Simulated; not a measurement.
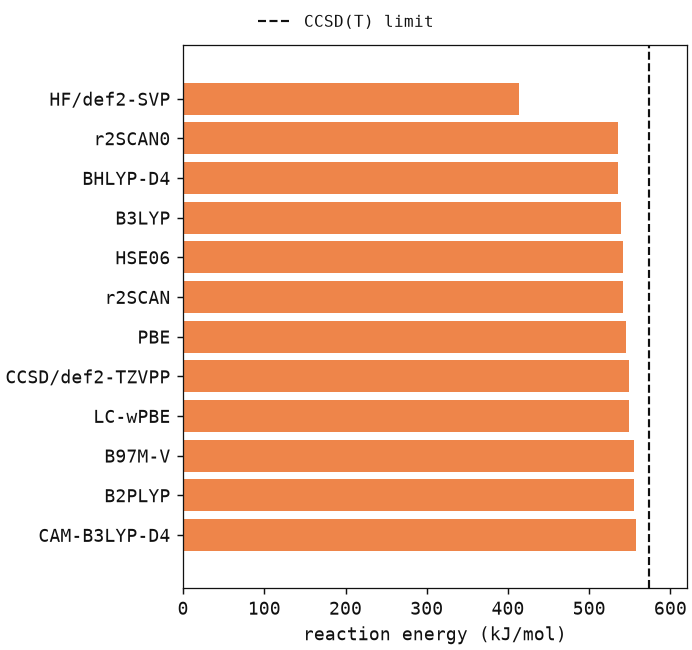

Electronic reaction energy of Si₂H₅O₂F (O[SiH2]O[SiH2]F) → HO ([OH]) [doublet] + Si₂H₄OF (F[SiH2]O[SiH2]) [doublet] (SMILES in brackets) at several levels (functionals in def2-TZVPP unless a basis is named), isolated molecules at PBE0-D4 triple-zeta geometries, minima by their frequencies, no zero-point or thermal terms. The line is frozen-core CCSD(T) at the basis limit (MP2 extrapolated from triple and quadruple zeta, plus CCSD(T) less MP2 in a smaller set). B2PLYP holds a correlation term that converges slowly with the basis, so part of the distance to the limit is basis error. No dispersion term is added to r2SCAN0, B3LYP, HSE06, r2SCAN, PBE, LC-wPBE and B2PLYP. The distance of HF/def2-SVP and CCSD/def2-TZVPP to the limit includes basis error. The limit lies 16.5 kJ/mol from CCSD(T)/def2-TZVPP, so the line itself is uncertain by a part of that.

**What range do the values span, the line included?**

From 414.1 kJ/mol (HF/def2-SVP) to 574.0 kJ/mol (CCSD(T) limit).

**What do zero-point energy and temperature add?**

Zero-point change −21.0 kJ/mol; at 298.15 K and 1 bar the CCSD(T) limit plus thermal terms gives an enthalpy of reaction of 558.5 and a free energy of 510.8 kJ/mol (harmonic PBE0-D4 modes, ideal gas).

Caveats: one conformer of each flexible molecule.
